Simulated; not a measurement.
**Run report: MoSe₂, single-point calculation**

- system: MoSe₂ (slab, 6 atoms in the cell)
- method: DFT, PBEsol, plane waves, PAW, no spin polarisation

The geometry comes from this level: r2scan-rvv10. It belongs to a series of runs on one base structure; here: drawn settings.

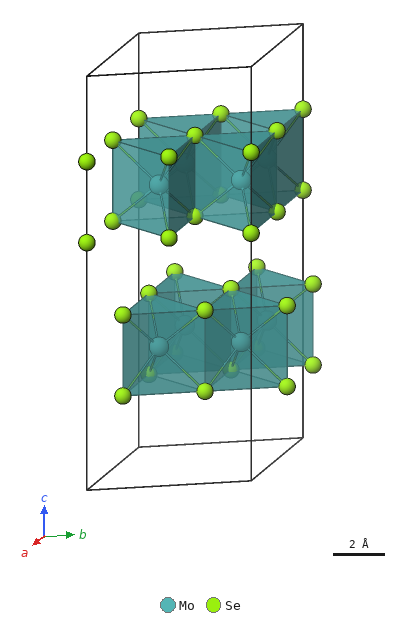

Figure 1. The input geometry (polyhedral view of the 2 × 2 repeat of the cell, with the vacuum cut short, seen slightly off an axis; polyhedra are completed across the faces of the cell).

Summary

```json
{"quantity": "outcome", "value": "converged"}
{"quantity": "electrons treated", "value": "92"}
{"quantity": "free energy", "value": "−31495.9904 eV"}
{"quantity": "Fermi energy", "value": "−5.202 eV"}
{"quantity": "gap on the k-point mesh", "value": "1.26 eV"}
{"quantity": "hardware", "value": "4 threads of Arm Neoverse N1, 24 GiB of memory available, shared host"}
{"quantity": "wall time", "value": "79 s (CPU time 5 min)"}
{"quantity": "peak memory", "value": "2.3 GiB"}
```

Notes

Settings chosen away from the usual ones: drawn settings. Warnings of the run: the exchange-correlation potential is rough where the density is thin.

Input file
```yaml
crystal:
  lattice:
    - [3.3061091499, 0.0, 0.0]
    - [-1.653054575, 2.8631745115, 0.0]
    - [0.0, 0.0, 44.2954452752]
  atoms:
    - { symbol: Mo, position: [0.3333333333, 0.6666666667, 0.2412422928] }
    - { symbol: Se, position: [0.6666666667, 0.3333333333, 0.2786308371] }
    - { symbol: Se, position: [0.6666666667, 0.3333333333, 0.203847721] }
    - { symbol: Mo, position: [0.3333333333, 0.6666666667, 0.3908768749] }
    - { symbol: Se, position: [0.0, 0.0, 0.4282714467] }
    - { symbol: Se, position: [0.0, 0.0, 0.3534883306] }
  periodic: [true, true, false]
kpoints:
  mp_grid: { grid: [6, 6, 1] }
hamiltonian:
  xc: pbesol
scf:
  occupations: { method: fixed }
output:
  optics:
    e_range: [0.5, 30]
    de: 0.2
    sigma: 0.05
    scissors: 0
    scheme: gaussian
    bands: auto
    kdotp_interpolation: "off"
  write_density: true
  write_potential: true
  elf: true
  volumetric_format: npy
```

Launch command:
```bash
dft run input.yaml --threads 4 --pin off --max-ram 5529MiB --backend cpu --events-out ev --progress --plain --runs-dir out
```

What the program printed
```
Engine: dft, aarch64-unknown-linux-gnu
Pseudopotentials: kind: paw
Pseudopotential: Mo, paw, valence charge 14, recommended cutoff 420 eV (normal), Mo.paw
Pseudopotential: Se, paw, valence charge 16, recommended cutoff 420 eV (normal), Se.paw
Functional definition: PBEsol
  exchange = pbesol_x
  correlation = pbesol_c
Crystal: 6 atoms, lattice volume = 419.299 Å³
Basis set: ecut = 420 eV, 8333 PW (Γ)
Bands: 56, of which v1, the nominal top of the filled ones, is band 46 counted from 1 (45 counted from 0)
Symmetry: 12 space group operations
Space group: P-3m1 (ITA 164), of the structure as read, at distance tolerance 7.5e-5 Å
k-points: 7 of 36
Non-local potential: Mo, projectors of the file, l = 0: 3, l = 1: 2, l = 2: 2, l = 3: 1
Non-local potential: Se, projectors of the file, l = 0: 2, l = 1: 2, l = 2: 3, l = 3: 1
PAW form: soft (Blöchl's): semilocal exchange-correlation on the pseudo side does not see the compensation charge
PAW frozen core: Mo, regenerated for the run's functional, and the local potential with it (the file was generated under x = pbe(κ = 0.804, μ = 0.2195149727645171), c = pbe(β = 0.06672455060314922))
PAW frozen core: Se, regenerated for the run's functional, and the local potential with it (the file was generated under x = pbe(κ = 0.804, μ = 0.2195149727645171), c = pbe(β = 0.06672455060314922))
PAW one-centre angular grid: Mo, 590 points (default); XC on 64 Gauss nodes
PAW one-centre angular grid: Se, 590 points (default); XC on 64 Gauss nodes
Initial density: superposition of atomic densities (neutral atoms: chi_scale 0, normalization atom), corrected by the library's trained network
Initial wavefunctions: pseudopotential atomic-orbital guess
Functional: x = pbesol(κ = 0.804, μ = 0.12345679012345678), c = pbesol(β = 0.046)
SCF iter   1: F=—  HF=-31495.987951 eV  |F-HF|=—  |Δ(HF+E_count)|=         —  Δρ=3.12e-3  dr2=8.68e-2  ethr=1.77e-3  ⟨swp⟩=7.0  Hψ=1591  notcnv=0  defer=52
preconditioner: auto → Resta (q_TF=auto, 2.119 Å⁻¹)  ε∞=2.7  [insulator: Δε(μ)=1.237 eV  Ē_g=8.443 eV  n_scr=28 (ndim 8)  ℏωp=10.9 eV  f_vac=0.697  ε∞_Penn≈2.7  vacuum switching on, ρ_ref=5.2e-3 e/Å³]
SCF iter   2: F=—  HF=-31496.001173 eV  |F-HF|=—  |Δ(HF+E_count)|=   1.32e-2  Δρ=2.36e-3  dr2=1.64e-1  ethr=9.44e-5  ⟨swp⟩=3.9  Hψ=923  notcnv=0  defer=56
SCF iter   3: F=—  HF=-31495.989377 eV  |F-HF|=—  |Δ(HF+E_count)|=   1.18e-2  Δρ=1.25e-3  dr2=7.19e-3  ethr=9.44e-5  ⟨swp⟩=3.1  Hψ=605  notcnv=0  defer=56
SCF iter   4: F=—  HF=-31495.990591 eV  |F-HF|=—  |Δ(HF+E_count)|=   1.21e-3  Δρ=3.03e-4  dr2=5.67e-4  ethr=7.81e-6  ⟨swp⟩=3.3  Hψ=634  notcnv=0  defer=56
SCF iter   5: F=—  HF=-31495.990661 eV  |F-HF|=—  |Δ(HF+E_count)|=   7.06e-5  Δρ=1.95e-4  dr2=4.07e-4  ethr=6.16e-7  ⟨swp⟩=3.9  Hψ=677  notcnv=0  defer=56
SCF iter   6: F=—  HF=-31495.990626 eV  |F-HF|=—  |Δ(HF+E_count)|=   3.51e-5  Δρ=5.98e-5  dr2=3.68e-5  ethr=4.42e-7  ⟨swp⟩=2.1  Hψ=408  notcnv=0  defer=55
SCF iter   7: F=—  HF=-31495.990628 eV  |F-HF|=—  |Δ(HF+E_count)|=   1.46e-6  Δρ=1.46e-5  dr2=9.51e-7  ethr=4.00e-8  ⟨swp⟩=3.1  Hψ=612  notcnv=0  defer=55
SCF iter   8: F=—  HF=-31495.990418 eV  |F-HF|=—  |Δ(HF+E_count)|=   2.10e-4  Δρ=7.91e-6  dr2=6.44e-7  ethr=1.03e-9  ⟨swp⟩=3.1  Hψ=777  notcnv=0  defer=50
SCF iter   9: F=—  HF=-31495.990418 eV  |F-HF|=—  |Δ(HF+E_count)|=   3.73e-8  Δρ=4.97e-6  dr2=2.59e-7  ethr=7.00e-10  ⟨swp⟩=1.3  Hψ=395  notcnv=0  defer=50
SCF iter  10: F=—  HF=-31495.990418 eV  |F-HF|=—  |Δ(HF+E_count)|=   2.80e-8  Δρ=1.54e-6  dr2=2.57e-8  ethr=2.82e-10  ⟨swp⟩=2.6  Hψ=531  notcnv=0  defer=49
SCF iter  11: F=—  HF=-31495.990418 eV  |F-HF|=—  |Δ(HF+E_count)|=   2.29e-9  Δρ=1.49e-7  dr2=6.20e-11  ethr=2.79e-11  ⟨swp⟩=3.0  Hψ=694  notcnv=0  defer=49
SCF iter  12: F=—  HF=-31495.990418 eV  |F-HF|=—  |Δ(HF+E_count)|=  1.82e-11  Δρ=3.47e-8  dr2=3.03e-11  ethr=1.00e-12  ⟨swp⟩=22.9  Hψ=2535  notcnv=0
SCF iter  13: F=—  HF=-31495.990418 eV  |F-HF|=—  |Δ(HF+E_count)|=  9.82e-11  Δρ=2.17e-8  dr2=1.12e-11  ethr=1.00e-12  ⟨swp⟩=1.0  Hψ=378  notcnv=0
SCF iter  14: F=-31495.990418 eV  HF=-31495.990418 eV  |F-HF|=2.36e-10  |Δ(HF+E_count)|=  2.95e-10  Δρ=6.93e-9  dr2=6.85e-13  ethr=1.00e-12  ⟨swp⟩=2.1  Hψ=747  notcnv=0
SCF 1 converged in 14 iterations: F = -31495.990418 eV  dr2 = 6.85e-13
  greatest PAW one-centre occupation: 1.000 electrons in one spin orbital (limit 2), on the Se atom at site 5 (counted from 0), in its partial waves of l = 2
```

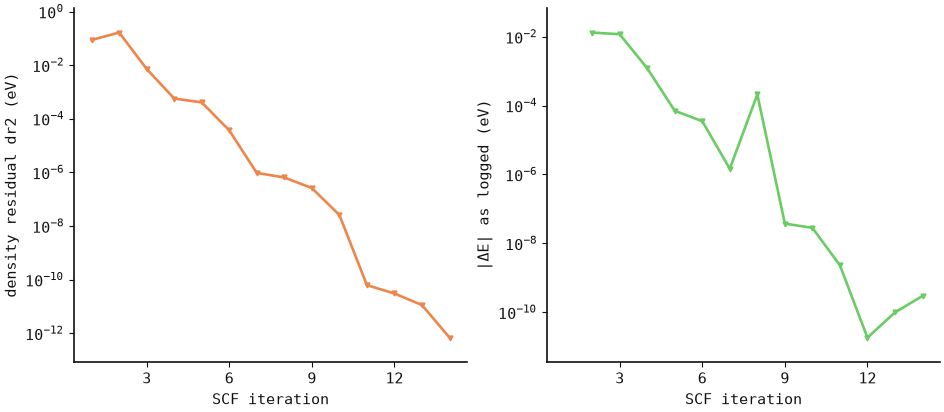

Figure 2. Convergence of the self-consistent field: density residual dr2 and size of the energy change against the SCF iteration. The residual falls almost steadily, with no more than small rises.

```
NSCF: frozen V_eff on 7 k-points
NSCF: frozen V_eff on 1 k-points
NSCF: frozen V_eff on 1 k-points
NSCF: frozen V_eff on 1 k-points
WARN: The output density's exchange-correlation potential varies sharply where the density is thin. Do not read a vacuum level from v_tot or v_xc, or from such a field of the output density. On a cell that repeats whose density bears no net charge and no dipole along the vacuum's axis use v_es (v_loc + v_h of the components); under efield.dipole_correction with no amplitude use v_es + v_field, which holds any external_charges[].barrier, or the levels of the report's work_function block, which leave it out; under a non-zero efield.amplitude the vacuum is tilted and has no level; on a cell that repeats and bears such a dipole with no correction it is tilted too, and efield.dipole_correction with no amplitude gives each side of its ramp a level where efield: is served; in a cell that repeats whose density bears a net charge (total_charge, or a fill off its count) it is curved and has none; of a slab under crystal.periodic whose density bears no net charge use v_es, which has a level on each side, short of where the two are joined; of another it falls or rises all the way out and has none; of a slab beside external_charges read slab_vacuum_level instead, which it has where they leave it neutral. The grid or the basis barely resolves most such structure, and the values can differ between equally converged runs; as a rule a tighter scf.convergence.dr2_threshold does not remove it. Where the density itself ripples (under the LDA too) a higher basis.ecutwfc lessens it. The files hold the spikes' plane waves up to the density's cutoff. Files: v_tot_of_output_density and the like, and their columns of v_z.tsv (output.write_potential); v_xc_of_output_density and the like, and their columns of v_comp_z.tsv (output.write_potential_components). Measured: with its Gaussian average of σ = 0.25 Å subtracted twice, the exchange-correlation potential is over 0.1 eV at 2271 of the grid points where the equally averaged density (valence and model cores) is under 1e-3 e/Å³, and 0.526 eV at the most among them, at an averaged density of 1.5e-4 e/Å³. The input density's (outcome.potential() and, of a run that writes arrays, v_tot and v_xc) is over 0.1 eV, so measured, at 2271 points of its own thin density, 0.526 eV at the most. See output.write_potential in the manual, Limitations
SCF converged after 14 iterations
Free energy (F): -31495.990418 eV
Harris-Foulkes:  -31495.990418 eV  (|F-HF|=2.36e-10)
Internal energy: -31495.990418 eV  (E = F + TS)
E sigma→0 (E₀):  -31495.990418 eV
Fermi energy:    -5.202333 eV
--- Per-component energies (eV) ---
  E_band       = -3230.466385
  E_kinetic    = 1357.819132
  E_local      = -570653.981685  (includes V_loc(G=0)·N_el)
  E_nonlocal   = -2079.738412
  E_hartree    = 284208.209618
  E_xc         = -779.252592
  E_vxc        = -850.740299  (∫ρ·V_xc dr)
  E_paw        = -13759.687973  (= ΣΔE_a)
  E_vpaw       = 579.758343  (= ΣTr[D̂ρ^β])
  E_aug_tail   = -0.002297  (compensation charges beyond the density's cutoff)
  E_ewald      = 270206.191391
  E_core_change = 4.452400  (= ΣΔE_core)
  E_smearing   = -0.000000  (= −TS)
  E_closure    = 0.000000  (closes the sum)
  Σ components = -31495.990418   (vs F -31495.990418, Δ=0.00e0)
--- Band table (eV; the first three rows and the last of 7) ---
  k-point 0: bands = ["-66.1113", "-66.1113", "-52.7884", "-52.7884", "-52.7884", "-52.7884", "-52.7750", "-52.7750", "-52.7750", "-52.7750", "-52.7505", "-52.7505", "-52.7504", "-52.7504", "-52.7351", "-52.7349", "-52.7332", "-52.7332", "-52.7332", "-52.7332", "-52.7163", "-52.7163", "-40.2970", "-40.2970", "-40.1122", "-40.1122", "-40.1122", "-40.1122", "-19.7056", "-19.6008", "-18.6793", "-18.5260", "-11.1152", "-10.6516", "-7.7301", "-7.5815", "-7.5815", "-7.5741", "-7.5741", "-6.7142", "-6.5761", "-6.5761", "-6.5712", "-6.5712", "-5.7918", "-5.2023", "-2.5524", "-2.5524", "-2.4823", "-2.4823", "-2.2657", "-2.2657", "-2.2209", "-2.2209", "-0.5096", "-0.4415"]
  k-point 1: bands = ["-66.1057", "-66.1057", "-52.7883", "-52.7883", "-52.7873", "-52.7873", "-52.7749", "-52.7749", "-52.7739", "-52.7739", "-52.7508", "-52.7507", "-52.7506", "-52.7505", "-52.7346", "-52.7344", "-52.7335", "-52.7335", "-52.7334", "-52.7334", "-52.7158", "-52.7158", "-40.2827", "-40.2827", "-40.1774", "-40.1774", "-40.1270", "-40.1270", "-19.3384", "-19.2373", "-18.4744", "-18.3372", "-10.6898", "-10.2350", "-8.4458", "-8.4236", "-8.3380", "-7.8905", "-7.2227", "-7.2060", "-7.1113", "-7.0923", "-6.6249", "-6.1938", "-5.9134", "-5.6126", "-3.4079", "-3.1703", "-3.0988", "-2.7963", "-2.7890", "-2.6993", "-2.0752", "-1.9841", "0.1151", "0.1318"]
  k-point 2: bands = ["-66.0944", "-66.0944", "-52.7882", "-52.7882", "-52.7853", "-52.7852", "-52.7748", "-52.7748", "-52.7719", "-52.7719", "-52.7514", "-52.7513", "-52.7509", "-52.7508", "-52.7342", "-52.7342", "-52.7336", "-52.7336", "-52.7335", "-52.7334", "-52.7148", "-52.7148", "-40.3055", "-40.3055", "-40.2539", "-40.2539", "-40.1565", "-40.1565", "-18.4621", "-18.3816", "-17.9925", "-17.9026", "-10.4568", "-10.3184", "-9.6097", "-9.4103", "-9.2792", "-9.1534", "-7.8972", "-7.8668", "-7.3114", "-6.7993", "-6.4684", "-6.4441", "-6.4193", "-6.2900", "-3.6130", "-3.4045", "-3.3382", "-3.2495", "-2.5301", "-2.0596", "-1.5431", "-1.3852", "1.2281", "1.3130"]
  k-point 6: bands = ["-66.0859", "-66.0859", "-52.7861", "-52.7861", "-52.7858", "-52.7858", "-52.7726", "-52.7726", "-52.7724", "-52.7724", "-52.7518", "-52.7518", "-52.7512", "-52.7509", "-52.7345", "-52.7345", "-52.7338", "-52.7338", "-52.7327", "-52.7327", "-52.7141", "-52.7141", "-40.3071", "-40.3071", "-40.2731", "-40.2731", "-40.2324", "-40.2324", "-17.6195", "-17.6195", "-17.5098", "-17.5098", "-10.4856", "-10.4856", "-10.0110", "-9.8960", "-9.4431", "-9.4431", "-8.8043", "-8.8043", "-8.4468", "-8.2485", "-7.5101", "-7.5101", "-5.3969", "-5.3969", "-3.9397", "-3.9247", "-2.8535", "-2.8535", "-2.2107", "-2.2107", "-0.9683", "-0.9683", "0.7749", "1.2455"]
```

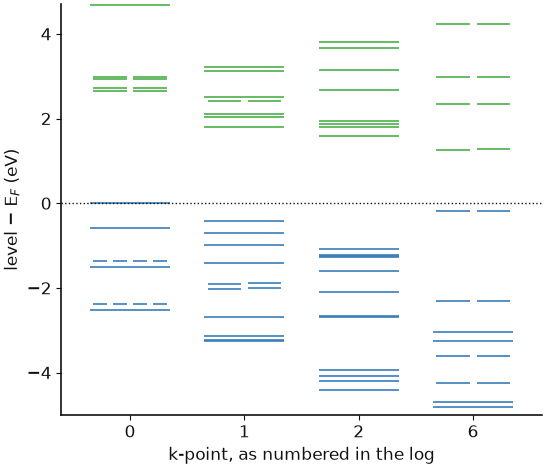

Figure 3. Kohn–Sham levels near the Fermi level (dotted) at the few k-points that the log prints; levels within 0.02 eV of each other stand side by side. Among these points the highest filled and lowest empty levels are 1.26 eV apart, which is the gap on the mesh.
